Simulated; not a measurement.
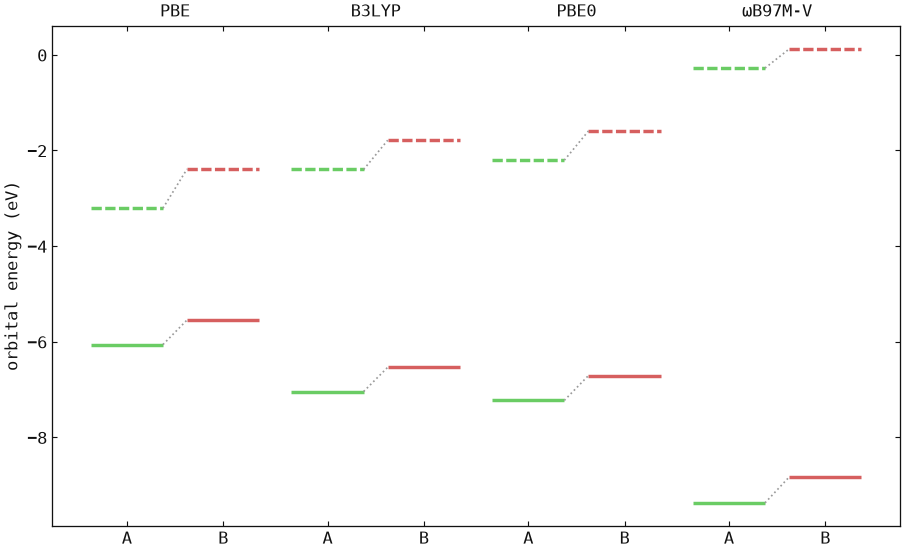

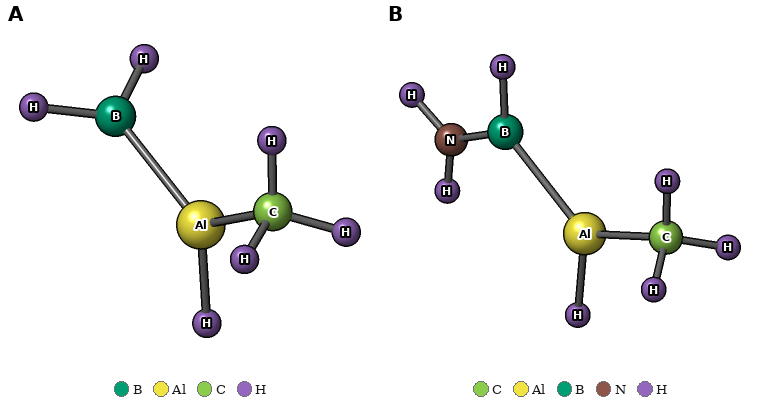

One change: A, CH₆AlB (SMILES [BH2][AlH][CH3]), becomes B, CH₇AlBN (SMILES [CH3][AlH][BH]N). H on B is replaced by NH₂. HOMO (solid) and LUMO (dashed) computed in def2-TZVPP at PBE0-D4/def2-TZVP geometries, both minima by their frequencies, gas phase. Empty levels above zero depend strongly on the basis.

Question: What does the change do to HOMO and LUMO?

Answer: PBE: the HOMO rises by 0.51 eV, the LUMO rises by 0.82 eV, and the separation goes from 2.85 to 3.16 eV. B3LYP: the HOMO rises by 0.51 eV, the LUMO rises by 0.61 eV, and the separation goes from 4.64 to 4.75 eV. PBE0: the HOMO rises by 0.52 eV, the LUMO rises by 0.61 eV, and the separation goes from 5.02 to 5.11 eV. ωB97M-V: the HOMO rises by 0.54 eV, the LUMO rises by 0.40 eV, and the separation goes from 9.09 to 8.95 eV.

Question: Do the functionals agree on the effect?

Answer: They agree on the direction for both levels; the HOMO shift lies between 0.51 and 0.54 eV and the LUMO shift between 0.40 and 0.82 eV, while the separations themselves differ by up to 6.2 eV between functionals.

Caveats: one conformer of each flexible molecule.
